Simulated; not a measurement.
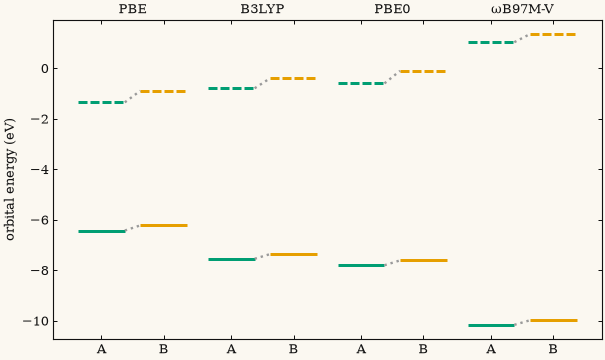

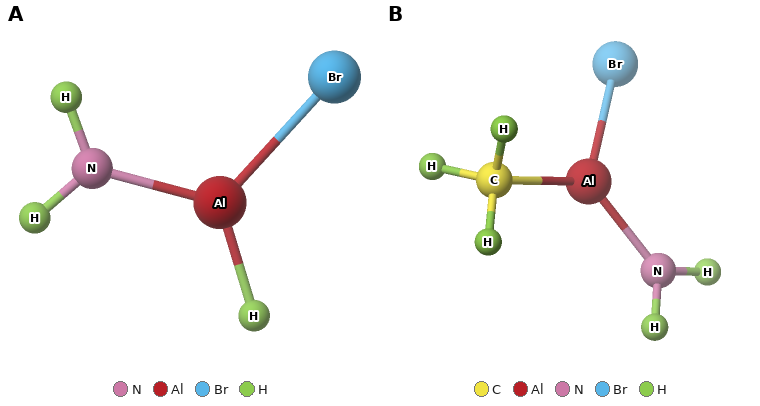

One change: A, AlNH₃Br (SMILES [NH2][AlH][Br]), becomes B, CH₅AlBrN (SMILES [CH3][Al]([NH2])[Br]). H on Al is replaced by CH₃. HOMO (solid) and LUMO (dashed) computed in def2-TZVPP at PBE0-D4/def2-TZVP geometries, both minima by their frequencies, gas phase. Empty levels above zero depend strongly on the basis.

> What does the change do to HOMO and LUMO?

PBE: the HOMO rises by 0.21 eV, the LUMO rises by 0.46 eV, and the separation goes from 5.08 to 5.33 eV. B3LYP: the HOMO rises by 0.19 eV, the LUMO rises by 0.40 eV, and the separation goes from 6.75 to 6.97 eV. PBE0: the HOMO rises by 0.19 eV, the LUMO rises by 0.50 eV, and the separation goes from 7.20 to 7.51 eV. ωB97M-V: the HOMO rises by 0.18 eV, the LUMO rises by 0.32 eV, and the separation goes from 11.19 to 11.33 eV.

> Do the functionals agree on the effect?

They agree on the direction for both levels; the HOMO shift lies between 0.18 and 0.21 eV and the LUMO shift between 0.32 and 0.50 eV, while the separations themselves differ by up to 6.1 eV between functionals.
